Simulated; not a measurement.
# CuNi4: a closer look at a trial structure, part 2 of 4

Aim: for this structure of CuNi4, see whether it has a gap, which orbitals make up the states near it and how charge is shared, tighten the relaxation and test it by its phonons.

DFT PBE, scalar-relativistic, plane waves, PAW.

### Step 3. Relaxing to 0.001 eV/Å, on the response runs' mesh and smearing

File input.yaml:

```yaml
crystal:
  lattice:
    - [2.4922848287, 0.0, 0.0]
    - [-1.2461424144, 2.1583819751, 0.0]
    - [0.0, 0.0, 20.628182]
  atoms:
    - { symbol: Cu, position: [0.6666666667, 0.3333333333, 0.75] }
    - { symbol: Cu, position: [0.3333333333, 0.6666666667, 0.25] }
    - { symbol: Ni, position: [0.6666666667, 0.3333333333, 0.148009], spin: 0.54 }
    - { symbol: Ni, position: [0.6666666667, 0.3333333333, 0.351991], spin: 0.54 }
    - { symbol: Ni, position: [0.6666666667, 0.3333333333, 0.549401], spin: 0.74 }
    - { symbol: Ni, position: [0.6666666667, 0.3333333333, 0.950599], spin: 0.74 }
    - { symbol: Ni, position: [0.3333333333, 0.6666666667, 0.049401], spin: 0.74 }
    - { symbol: Ni, position: [0.3333333333, 0.6666666667, 0.450599], spin: 0.74 }
    - { symbol: Ni, position: [0.3333333333, 0.6666666667, 0.648009], spin: 0.54 }
    - { symbol: Ni, position: [0.3333333333, 0.6666666667, 0.851991], spin: 0.54 }
basis:
  ecutwfc: 420
kpoints:
  mp_grid: { grid: [18, 18, 2] }
hamiltonian:
  xc: pbe
scf:
  occupations: { method: gaussian, width: 0.2 }
output:
  forces: true
  stress: true
  eigenvalues: true
  populations: true
  write_density: true
  write_potential: true
  elf: true
  volumetric_format: npy
magnetization:
  spin_polarized: true
relax:
  adjacent_minimum: "off"
  f_tol: 0.001
  max_steps: 60
  cell: { stress_tol: 0.01 }
```

Run with:

```sh
dft run input.yaml --threads 4 --pin off --max-ram 8192MiB --backend cpu --events-out ev --progress --plain --runs-dir out
```

Output:

```text
Warning: RAYON_NUM_THREADS=4 ignored (pool sized by the plan → 4); use --threads N
Engine: dft, aarch64-unknown-linux-gnu
Pseudopotentials: kind: paw
Pseudopotential: Cu, paw, valence charge 19, recommended cutoff 420 eV (normal), Cu.paw
Pseudopotential: Ni, paw, valence charge 18, recommended cutoff 420 eV (normal), Ni.paw
Functional definition: PBE
  parameter kappa = 0.804
  parameter beta = 0.06672455060314922
  exchange = pbe_x(kappa = kappa, mu = beta*pi^2/3)
  correlation = pbe_c(beta = beta)
Crystal: 10 atoms, lattice volume = 110.965 Å³
Basis set: ecut = 420 eV, 2103 PW (Γ), exchange–correlation on 36×36×288 points (8 copies of the dense FFT grid, shifted against one another)
Bands: 113, of which v1, the nominal top of the filled ones, is band 91 counted from 1 (90 counted from 0)
Symmetry: 24 space group operations
Space group: P63/mmc (ITA 194), of the structure as read, at distance tolerance 4.8e-5 Å
Magnetic group: BNS 194.263 (UNI 1493), of the structure as read, at distance tolerance 4.8e-5 Å
k-points: 74 of 648
Non-local potential: Cu, projectors of the file, l = 0: 3, l = 1: 2, l = 2: 3, l = 3: 1
Non-local potential: Ni, projectors of the file, l = 0: 3, l = 1: 2, l = 2: 3, l = 3: 1
PAW form: soft (Blöchl's): semilocal exchange-correlation on the pseudo side does not see the compensation charge
PAW one-centre angular grid: Cu, 590 points (default); XC on 64 Gauss nodes
PAW one-centre angular grid: Ni, 590 points (default); XC on 64 Gauss nodes
Initial density: superposition of atomic densities (chi_scale 0.1, normalization cell)
Starting moments: Σ|m| = 5.12 μB on 8 of 10 sites
Initial wavefunctions: pseudopotential atomic-orbital guess
Functional: x = pbe(κ = 0.804, μ = 0.2195149727645171), c = pbe(β = 0.06672455060314922)
SCF iter   1: F=—  HF=-59961.382613 eV  |F-HF|=—  |Δ(HF+E_count)|=         —  Δρ=2.28e-1 (↑1.91e-1 ↓2.28e-1)  dr2=2.80e2  dr2_m=3.80e-1  M=4.704 μB ∫|m|=4.963 μB  β_m=0.30  ethr=3.10e-3  ⟨swp⟩=4.9  Hψ=49159  notcnv=0  defer=349
Mixer restart at iter 1: flushing history
preconditioner: auto → Kerker (q_TF=auto, 2.963 Å⁻¹)  [metal: Δε(μ)=0.002 eV  Ē_g=8.603 eV  σ=0.200 eV  W_gap=0.01  n_scr=36 (ndim 8)  ℏωp=35.6 eV  f_vac=0.000  D(μ)=25.27/eV (n_scr^D=528)]
spin=Collinear: Kerker preconditioning applied to the charge; magnetization (m = ρ↑ − ρ↓) channel mixes plain (no charge-response kernel on spin).
SCF iter   2: F=—  HF=-59973.012479 eV  |F-HF|=—  |Δ(HF+E_count)|=    1.16e1  Δρ=1.09e-1 (↑9.08e-2 ↓1.09e-1)  dr2=2.16e1  dr2_m=3.12e-1  M=5.105 μB ∫|m|=5.500 μB  β_m=0.25  ethr=3.10e-3  ⟨swp⟩=3.0  Hψ=43084  notcnv=0  defer=1707
SCF iter   3: F=—  HF=-59964.727575 eV  |F-HF|=—  |Δ(HF+E_count)|=    8.28e0  Δρ=3.15e-2 (↑2.65e-2 ↓3.15e-2)  dr2=1.58e0  dr2_m=1.56e-1  M=5.016 μB ∫|m|=5.437 μB  β_m=0.39  ethr=3.10e-3  ⟨swp⟩=3.0  Hψ=34854  notcnv=0  defer=1829
SCF iter   4: F=—  HF=-59966.359445 eV  |F-HF|=—  |Δ(HF+E_count)|=    1.63e0  Δρ=4.58e-2 (↑3.93e-2 ↓4.58e-2)  dr2=1.72e1  dr2_m=3.50e-2  M=4.842 μB ∫|m|=5.351 μB  β_m=0.42  ethr=8.70e-4  ⟨swp⟩=2.6  Hψ=34195  notcnv=0  defer=1850  recentre
SCF iter   5: F=—  HF=-59967.749750 eV  |F-HF|=—  |Δ(HF+E_count)|=    1.39e0  Δρ=2.41e-2 (↑1.48e-2 ↓2.41e-2)  dr2=8.04e-1  dr2_m=3.04e-2  M=4.753 μB ∫|m|=5.356 μB  β_m=0.47  ethr=8.70e-4  ⟨swp⟩=2.0  Hψ=31102  notcnv=0  defer=1859
SCF iter   6: F=—  HF=-59967.715184 eV  |F-HF|=—  |Δ(HF+E_count)|=   3.46e-2  Δρ=1.02e-2 (↑9.98e-3 ↓1.02e-2)  dr2=1.77e0  dr2_m=4.39e-3  M=4.613 μB ∫|m|=5.257 μB  β_m=0.45  ethr=4.42e-4  ⟨swp⟩=2.0  Hψ=26843  notcnv=0  defer=1865
SCF iter   7: F=—  HF=-59967.908948 eV  |F-HF|=—  |Δ(HF+E_count)|=         —  Δρ=1.23e-2 (↑9.60e-3 ↓1.23e-2)  dr2=1.39e0  dr2_m=3.94e-3  M=4.468 μB ∫|m|=5.121 μB  β_m=0.45  ethr=4.42e-4  ⟨swp⟩=2.5  Hψ=23933  notcnv=0  defer=1865
SCF iter   8: F=—  HF=-59967.983168 eV  |F-HF|=—  |Δ(HF+E_count)|=   7.42e-2  Δρ=1.36e-2 (↑9.85e-3 ↓1.36e-2)  dr2=1.29e0  dr2_m=5.43e-3  M=4.424 μB ∫|m|=5.088 μB  β_m=0.35  ethr=4.42e-4  ⟨swp⟩=1.3  Hψ=17557  notcnv=0  defer=1865
SCF iter   9: F=—  HF=-59967.988467 eV  |F-HF|=—  |Δ(HF+E_count)|=   5.30e-3  Δρ=1.47e-2 (↑1.08e-2 ↓1.47e-2)  dr2=1.21e0  dr2_m=4.19e-3  M=4.409 μB ∫|m|=5.076 μB  β_m=0.22  ethr=4.42e-4  ⟨swp⟩=1.0  Hψ=17596  notcnv=0  defer=1865
SCF iter  10: F=—  HF=-59967.980073 eV  |F-HF|=—  |Δ(HF+E_count)|=   8.39e-3  Δρ=1.05e-2 (↑7.13e-3 ↓1.05e-2)  dr2=5.74e-1  dr2_m=3.31e-3  M=4.389 μB ∫|m|=5.069 μB  β_m=0.15  ethr=4.42e-4  ⟨swp⟩=1.0  Hψ=16766  notcnv=0  defer=1864
SCF iter  11: F=—  HF=-59967.972343 eV  |F-HF|=—  |Δ(HF+E_count)|=   7.73e-3  Δρ=1.12e-2 (↑8.33e-3 ↓1.12e-2)  dr2=7.01e-1  dr2_m=2.42e-3  M=4.422 μB ∫|m|=5.094 μB  β_m=0.06  ethr=3.16e-4  ⟨swp⟩=1.0  Hψ=18017  notcnv=0  defer=1863
SCF iter  12: F=—  HF=-59967.956515 eV  |F-HF|=—  |Δ(HF+E_count)|=   1.58e-2  Δρ=4.24e-3 (↑2.18e-3 ↓4.24e-3)  dr2=1.27e-1  dr2_m=3.15e-3  M=4.416 μB ∫|m|=5.103 μB  β_m=0.54  ethr=3.16e-4  ⟨swp⟩=1.0  Hψ=16980  notcnv=0  defer=1863
SCF iter  13: F=—  HF=-59967.936519 eV  |F-HF|=—  |Δ(HF+E_count)|=   2.00e-2  Δρ=3.33e-3 (↑1.17e-3 ↓3.33e-3)  dr2=6.96e-3  dr2_m=3.99e-3  M=4.419 μB ∫|m|=5.113 μB  β_m=0.78  ethr=6.96e-5  ⟨swp⟩=1.1  Hψ=18451  notcnv=0  defer=1863
SCF iter  14: F=—  HF=-59967.942839 eV  |F-HF|=—  |Δ(HF+E_count)|=   6.32e-3  Δρ=3.07e-3 (↑1.77e-3 ↓3.07e-3)  dr2=2.81e-2  dr2_m=8.64e-4  M=4.454 μB ∫|m|=5.151 μB  β_m=0.78  ethr=3.82e-6  ⟨swp⟩=1.8  Hψ=18742  notcnv=0  defer=1859
SCF iter  15: F=—  HF=-59967.947873 eV  |F-HF|=—  |Δ(HF+E_count)|=   5.03e-3  Δρ=3.15e-3 (↑1.18e-3 ↓3.15e-3)  dr2=2.37e-2  dr2_m=1.12e-3  M=4.446 μB ∫|m|=5.140 μB  β_m=0.56  ethr=3.82e-6  ⟨swp⟩=2.0  Hψ=30305  notcnv=0  defer=1857
SCF iter  16: F=—  HF=-59967.946161 eV  |F-HF|=—  |Δ(HF+E_count)|=   1.71e-3  Δρ=9.46e-4 (↑4.13e-4 ↓9.46e-4)  dr2=1.83e-3  dr2_m=8.13e-5  M=4.454 μB ∫|m|=5.148 μB  β_m=0.78  ethr=3.82e-6  ⟨swp⟩=2.0  Hψ=23145  notcnv=0  defer=1857
SCF iter  17: F=—  HF=-59967.946044 eV  |F-HF|=—  |Δ(HF+E_count)|=   1.17e-4  Δρ=5.51e-4 (↑3.01e-4 ↓5.51e-4)  dr2=6.94e-4  dr2_m=5.60e-5  M=4.455 μB ∫|m|=5.148 μB  β_m=0.64  ethr=1.01e-6  ⟨swp⟩=2.4  Hψ=23454  notcnv=0  defer=1857
SCF iter  18: F=—  HF=-59967.945957 eV  |F-HF|=—  |Δ(HF+E_count)|=   8.69e-5  Δρ=2.84e-4 (↑8.67e-5 ↓2.84e-4)  dr2=5.35e-5  dr2_m=3.43e-5  M=4.458 μB ∫|m|=5.152 μB  β_m=0.82  ethr=3.81e-7  ⟨swp⟩=2.2  Hψ=21577  notcnv=0  defer=1857
SCF iter  19: F=—  HF=-59967.945942 eV  |F-HF|=—  |Δ(HF+E_count)|=   1.45e-5  Δρ=2.30e-4 (↑1.47e-4 ↓2.30e-4)  dr2=4.11e-5  dr2_m=2.30e-5  M=4.458 μB ∫|m|=5.152 μB  β_m=0.75  ethr=2.94e-8  ⟨swp⟩=2.3  Hψ=24056  notcnv=0  defer=1857
SCF iter  20: F=—  HF=-59967.945962 eV  |F-HF|=—  |Δ(HF+E_count)|=   1.95e-5  Δρ=6.45e-5 (↑3.33e-5 ↓6.45e-5)  dr2=1.10e-5  dr2_m=6.38e-7  M=4.460 μB ∫|m|=5.154 μB  β_m=0.63  ethr=2.26e-8  ⟨swp⟩=2.0  Hψ=28696  notcnv=0  defer=1857
SCF iter  21: F=—  HF=-59967.945962 eV  |F-HF|=—  |Δ(HF+E_count)|=   9.19e-8  Δρ=4.45e-5 (↑1.28e-5 ↓4.45e-5)  dr2=1.47e-6  dr2_m=6.18e-7  M=4.460 μB ∫|m|=5.154 μB  β_m=0.73  ethr=6.05e-9  ⟨swp⟩=2.0  Hψ=20485  notcnv=0  defer=1857
SCF iter  22: F=—  HF=-59967.945962 eV  |F-HF|=—  |Δ(HF+E_count)|=   2.28e-7  Δρ=1.22e-5 (↑3.52e-6 ↓1.22e-5)  dr2=3.14e-7  dr2_m=2.15e-8  M=4.459 μB ∫|m|=5.153 μB  β_m=0.86  ethr=8.07e-10  ⟨swp⟩=2.0  Hψ=22237  notcnv=0  defer=1857
SCF iter  23: F=—  HF=-59967.945962 eV  |F-HF|=—  |Δ(HF+E_count)|=  8.73e-11  Δρ=7.37e-6 (↑3.42e-6 ↓7.37e-6)  dr2=6.11e-8  dr2_m=2.69e-8  M=4.459 μB ∫|m|=5.153 μB  β_m=0.88  ethr=1.72e-10  ⟨swp⟩=2.2  Hψ=23667  notcnv=0  defer=1857
SCF iter  24: F=—  HF=-59967.945962 eV  |F-HF|=—  |Δ(HF+E_count)|=   2.98e-9  Δρ=1.56e-6 (↑9.48e-7 ↓1.56e-6)  dr2=1.58e-9  dr2_m=1.10e-9  M=4.459 μB ∫|m|=5.153 μB  β_m=0.94  ethr=3.36e-11  ⟨swp⟩=2.1  Hψ=21286  notcnv=0  defer=1857
SCF iter  25: F=-59967.945962 eV  HF=-59967.945962 eV  |F-HF|=4.83e-8  |Δ(HF+E_count)|=   1.26e-9  Δρ=4.39e-6 (↑1.08e-6 ↓4.39e-6)  dr2=4.97e-8  dr2_m=2.94e-9  M=4.459 μB ∫|m|=5.153 μB  ethr=1.00e-12  ⟨swp⟩=11.6  Hψ=109260  notcnv=0
SCF 1 converged in 25 iterations: F = -59967.945962 eV  dr2 = 4.97e-8
relax step   1: F+E_penalty+E_count = -59967.94596193 eV  Δ(F+E_penalty+E_count) = +0.000e0 eV  max|allowed force component| = 1.407e-2 eV/Å  Δτ_max = 0.0000 Å  P = +0.275 GPa  Ω = 110.965 Å³  (25 SCF iters, dr2 threshold 1.00e-7 eV, accepted)
[... 18 lines left out ...]
relax step   2: F+E_penalty+E_count = -59967.94629708 eV  Δ(F+E_penalty+E_count) = -3.352e-4 eV  max|allowed force component| = 9.489e-3 eV/Å  Δτ_max = 0.0005 Å  P = +0.140 GPa  Ω = 111.049 Å³  energy of the carried Pulay correction = -3.822e-5 eV  (8 SCF iters, dr2 threshold 5.90e-7 eV, accepted)
[... 15 lines left out ...]
relax step   3: F+E_penalty+E_count = -59967.94649649 eV  Δ(F+E_penalty+E_count) = -1.994e-4 eV  max|allowed force component| = 3.777e-3 eV/Å  Δτ_max = 0.0015 Å  P = +0.026 GPa  Ω = 111.122 Å³  energy of the carried Pulay correction = -7.205e-5 eV  (9 SCF iters, dr2 threshold 1.91e-7 eV, accepted)
[... 19 lines left out ...]
relax step   4: F+E_penalty+E_count = -59967.94648613 eV  Δ(F+E_penalty+E_count) = +1.036e-5 eV  max|allowed force component| = 4.061e-4 eV/Å  Δτ_max = 0.0005 Å  P = -0.025 GPa  Ω = 111.152 Å³  energy of the carried Pulay correction = -8.545e-5 eV  (14 SCF iters, dr2 threshold 2.06e-9 eV, accepted)
[... 13 lines left out ...]
relax step   5: F+E_penalty+E_count = -59967.94649505 eV  Δ(F+E_penalty+E_count) = -8.916e-6 eV  max|allowed force component| = 2.250e-4 eV/Å  Δτ_max = 0.0000 Å  P = +0.002 GPa  Ω = 111.135 Å³  energy of the carried Pulay correction = -7.787e-5 eV  (8 SCF iters, dr2 threshold 2.68e-9 eV, accepted)
[... 18 lines left out ...]
relax step   6: F+E_penalty+E_count = -59967.94658117 eV  Δ(F+E_penalty+E_count) = -8.612e-5 eV  max|allowed force component| = 2.253e-4 eV/Å  Δτ_max = 0.0000 Å  P = +0.000 GPa  Ω = 111.135 Å³  stress off target by 6.13e-4 GPa  SCF on the basis re-selected at this cell (its energy is not comparable with the rows above)  (13 SCF iters)
basis re-selected at this cell: Δ(F+E_penalty+E_count) = -8.612e-5 eV, ΔP = -0.002 GPa vs the last step (what re-selecting the basis moved, of the pressure what is left beyond the Pulay correction that the steps carried, after the strain that the cell walked since its last selection, with what the two solves' SCF thresholds leave and, on support functions, any second-order correction that the steps lacked; it is no measure of the basis error at this ecutwfc). This SCF's stress stands 6.13e-4 GPa from its target on what of the cell is left free (relax.cell.stress_tol is 1.00e-2 GPa) and its largest allowed force component is 2.25e-4 eV/Å (relax.f_tol is 1.00e-3 eV/Å): within both
an SCF from antiferromagnetic starting moments (0.00, 0.00, 0.54, -0.54, -0.74, 0.74, 0.74, -0.74, -0.54, 0.54 Bohr magnetons, atom by atom) was not made, so that it is not known whether that order lies lower: the deck asks for what bars it, or types moments that do (magnetization.spin_polarized, in the input reference, names some of the keys), or the run goes by scf.lower_state_search: light, the default, which as a rule tries one only behind a close that has lost an order of both signs, or on which an open d or half-filled 4f shell of a PAW file has lost a moment that was set nearer to Hund's than to what is left; or, under a Hubbard U, one that names an f shell that the input leaves bare beside given moments, or a larger moment for a shell of low spin that is given one. standard, with a start from the atoms, tries one behind each close (in a relaxation, ahead of its steps or at their end). To set out from that order, type those moments (crystal.atoms[].spin; where shells were raised to Hund's moment, beside crystal.symmetry.detect: false) under scf.lower_state_search: light. The bands of the close that named these starting moments, or of the one ahead of a search that led to it (under cold or Methfessel-Paxton smearing those of the Gaussian ahead of it) read a cost of +5.45 meV for the turn to them, carried on from a small turn (+5.45 by the pairs of d shells alone)
SCF converged after 13 iterations
Magnetization: 4.4696 μB (93.2348 up, 88.7652 down)
Absolute magnetization: 5.1784 μB (∫|ρ↑−ρ↓|, with the PAW one-centre terms)
Spin contamination: 0.0717 ħ² per cell (⟨S²⟩ above its minimum at these occupations)
Per-site moments (μB) at R_I (Å): [(-0.0009596733995823098, 1.0295717488980964), (-0.0009596733995831329, 1.0295717488980964), (0.515573711165194, 1.0267107311657213), (0.5155737111651936, 1.026710731165722), (0.6739851783735098, 1.02671073116572), (0.6739851783735102, 1.0267107311657206), (0.6739851783735097, 1.0267107311657213), (0.6739851783735095, 1.026710731165722), (0.515573711165193, 1.02671073116572), (0.5155737111651929, 1.0267107311657206)]
Free energy (F): -59967.946581 eV
Harris-Foulkes:  -59967.946581 eV  (|F-HF|=7.28e-12)
Internal energy: -59967.609288 eV  (E = F + TS)
E sigma→0 (E₀):  -59967.777935 eV
Entropy (-TS):   -0.337293 eV (-33.729 meV/atom)
Fermi energy:    17.717161 eV
--- Per-component energies (eV) ---
  E_band       = -3003.949047
  E_kinetic    = 2857.224148
  E_local      = -35686.036186  (includes V_loc(G=0)·N_el)
  E_nonlocal   = 5868.059275
  E_hartree    = 15085.735067
  E_xc         = -856.835044
  E_vxc        = -1105.025977  (∫ρ·V_xc dr)
  E_paw        = -16365.859136  (= ΣΔE_a)
  E_vpaw       = -5109.645444  (= ΣTr[D̂ρ^β])
  E_aug_tail   = 0.004977  (compensation charges beyond the density's cutoff)
  E_ewald      = -30869.902390
  E_smearing   = -0.337293  (= −TS)
  E_closure    = -0.000000  (closes the sum)
  Σ components = -59967.946581   (vs F -59967.946581, Δ=0.00e0)
--- Forces (eV/Å), atoms counted from 1 ---
  atom   1  Cu    -0.00000000    -0.00000000     0.00000000
  atom   2  Cu     0.00000000     0.00000000     0.00000000
  atom   3  Ni    -0.00000000    -0.00000000    -0.00022533
  atom   4  Ni    -0.00000000    -0.00000000     0.00022533
  atom   5  Ni    -0.00000000    -0.00000000     0.00002420
  atom   6  Ni    -0.00000000    -0.00000000    -0.00002420
  atom   7  Ni     0.00000000     0.00000000     0.00002420
  atom   8  Ni     0.00000000     0.00000000    -0.00002420
  atom   9  Ni     0.00000000     0.00000000    -0.00022533
  atom  10  Ni     0.00000000     0.00000000     0.00022533
  max |Σ_I F_I| component: 4.63e-18 eV/Å
--- Stress (GPa, compression-positive) ---
        0.000613       0.000000       0.000000
        0.000000       0.000613       0.000000
        0.000000       0.000000       0.000272
  P = ⅓ Tr σ = 0.0005 GPa (0.005 kbar)
--- Band table (eV; the first three rows and the last of 148) ---
  k-point 0 ↑: bands = ["-94.7415", "-94.7415", "-85.9296", "-85.9296", "-85.9134", "-85.9134", "-85.6350", "-85.6350", "-85.6350", "-85.6350", "-52.1074", "-52.1074", "-52.0555", "-52.0555", "-52.0555", "-52.0555", "-46.3712", "-46.3712", "-46.2676", "-46.2676", "-46.2197", "-46.2197", "-46.2197", "-46.2197", "-46.2043", "-46.2043", "-46.2043", "-46.2043", "-45.9869", "-45.9869", "-45.9869", "-45.9869", "-45.9869", "-45.9869", "-45.9869", "-45.9869", "-45.9130", "-45.9125", "-45.9110", "-45.9105", "8.6179", "8.9427", "9.0487", "9.9727", "10.1725", "11.4725", "11.6747", "12.6156", "12.6954", "12.8947", "14.7589", "14.7752", "14.9206", "14.9206", "14.9217", "14.9217", "15.1073", "15.2365", "15.2939", "15.3185", "15.3484", "15.3484", "15.3569", "15.3664", "15.3664", "15.3664", "15.3664", "15.4315", "15.4315", "15.4763", "15.4763", "15.5902", "15.5902", "15.6617", "15.6617", "15.7080", "15.7080", "15.8736", "15.8736", "15.9339", "15.9339", "15.9385", "16.1503", "16.2863", "16.2863", "16.3625", "16.3625", "16.6858", "16.6858", "16.7368", "16.7368", "16.9970", "16.9970", "17.0177", "17.0177", "17.0516", "17.0516", "17.0566", "17.0566", "17.1703", "22.8257", "24.6286", "25.2500", "28.9455", "29.1819", "33.7937", "33.9489", "38.6803", "39.1087", "40.0375", "40.1294", "40.2456", "40.4129"]
[... 3 lines left out ...]
--- Relaxed structure (5 steps of the walk, 5 accepted, 1 SCFs on fresh bases) ---
  F+E_penalty+E_count = -59967.94658117 eV   max|allowed force component| = 2.253e-4 eV/Å   (the final SCF, on the basis selected at the relaxed cell)
  cell:  # Å, volume = 111.1350 Å³
    - [2.4959315124802335, 2.8909821560671957e-11, 0.0]
    - [-1.2479657562651534, 2.1615400958995443, 0.0]
    - [0.0, 0.0, 20.599410574346006]
  atoms:
    - { symbol: Cu, position: [0.6666666666666666, 0.33333333333333326, 0.75] }
    - { symbol: Cu, position: [0.3333333333333333, 0.6666666666666665, 0.24999999999999997] }
    - { symbol: Ni, position: [0.6666666666666666, 0.33333333333333326, 0.14793467744844968] }
    - { symbol: Ni, position: [0.6666666666666666, 0.33333333333333326, 0.35206532255155026] }
    - { symbol: Ni, position: [0.6666666666666666, 0.33333333333333326, 0.5494163714664637] }
    - { symbol: Ni, position: [0.6666666666666666, 0.33333333333333326, 0.9505836285335358] }
    - { symbol: Ni, position: [0.3333333333333333, 0.6666666666666665, 0.049416371466463854] }
    - { symbol: Ni, position: [0.3333333333333333, 0.6666666666666665, 0.4505836285335362] }
    - { symbol: Ni, position: [0.3333333333333333, 0.6666666666666665, 0.6479346774484493] }
    - { symbol: Ni, position: [0.3333333333333333, 0.6666666666666665, 0.8520653225515501] }
--- Löwdin populations: 10 sites ---
  site symbol       q [e]    m [muB]
     0     Cu     18.7779     0.0071
     1     Cu     18.7779     0.0071
     2     Ni     17.8198     0.5083
     3     Ni     17.8198     0.5083
     4     Ni     17.7753     0.6650
     5     Ni     17.7753     0.6650
     6     Ni     17.7753     0.6650
     7     Ni     17.7753     0.6650
     8     Ni     17.8198     0.5083
     9     Ni     17.8198     0.5083
  spilling = 0.011339 (of n_electrons = 182.000000)
```

It took 5.7 min on 4 threads of Arm Neoverse V1, shared host; peak memory 1.7 GiB.

Relaxation path:

```csv
step,energy from step 1 (eV/cell),largest force component (eV/Å),pressure (GPa),volume (Å³)
1,0.0000,0.0141,0.28,110.97
2,-0.0003,0.0095,0.14,111.05
3,-0.0005,0.0038,0.03,111.12
4,-0.0005,0.0004,-0.03,111.15
5,-0.0005,0.0002,0.00,111.13
6,-0.0006,0.0002,0.00,111.13
```

Step 1 is the start. Step 6 repeats the geometry before it on a plane-wave basis chosen anew for that cell, so its energy need not be comparable with the rows above.

|  | before | after | change |
| --- | --- | --- | --- |
| a (Å) | 2.492 | 2.496 | +0.1 % |
| b (Å) | 2.492 | 2.496 | +0.1 % |
| c (Å) | 20.628 | 20.599 | -0.1 % |
| volume (Å³/atom) | 11.10 | 11.11 | +0.2 % |
| shortest distance (Å) | 2.492 | 2.489 | -0.1 % |
| space group (0.01 Å) | P6_3/mmc | P6_3/mmc | same |

Forces and stress were held to the start's 24 operations: a distortion of lower symmetry was not tested.

Per atom:

| atom | moment in the atom's sphere (μB) | Löwdin electrons |
| --- | --- | --- |
| Cu1 | 0.00 | 18.78 |
| Cu2 | 0.00 | 18.78 |
| Ni3 | 0.52 | 17.82 |
| Ni4 | 0.52 | 17.82 |
| Ni5 | 0.67 | 17.78 |
| Ni6 | 0.67 | 17.78 |
| Ni7 | 0.67 | 17.78 |
| Ni8 | 0.67 | 17.78 |
| Ni9 | 0.52 | 17.82 |
| Ni10 | 0.52 | 17.82 |

The Löwdin counts miss 2.06 of the 182 electrons, which the atomic orbitals do not span, so they are no charges.

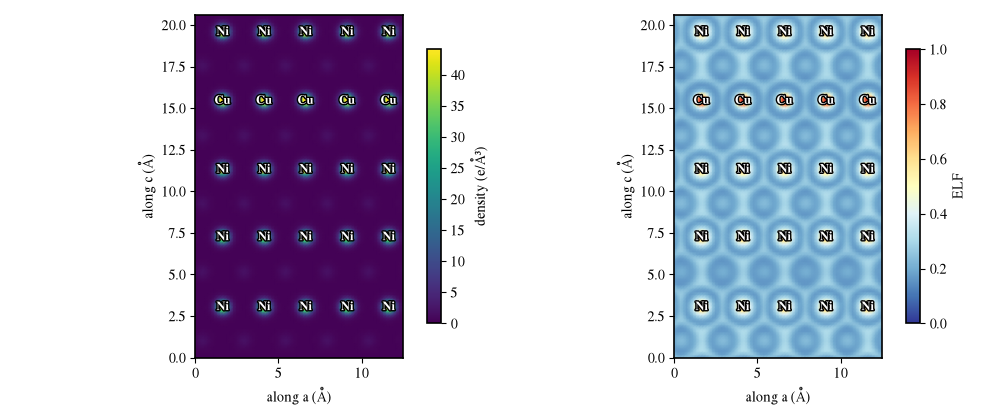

Density (left) and ELF (right) in a lattice plane of the grid's cell (edges 2.50 and 20.60 Å, at 0.333 of the third edge), which holds Cu and Ni. Only atoms in the plane are labelled; the density scale stops at 44.10 e/Å³. Both are smooth fields of the valence electrons: close to the nuclei they are not physical.

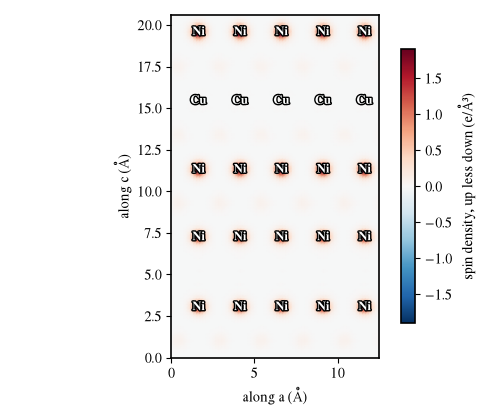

Spin density in a lattice plane of the grid's cell (edges 2.50 and 20.60 Å, at 0.333 of the third edge), which holds Cu and Ni.

(Part 2 of 4 ends here.)
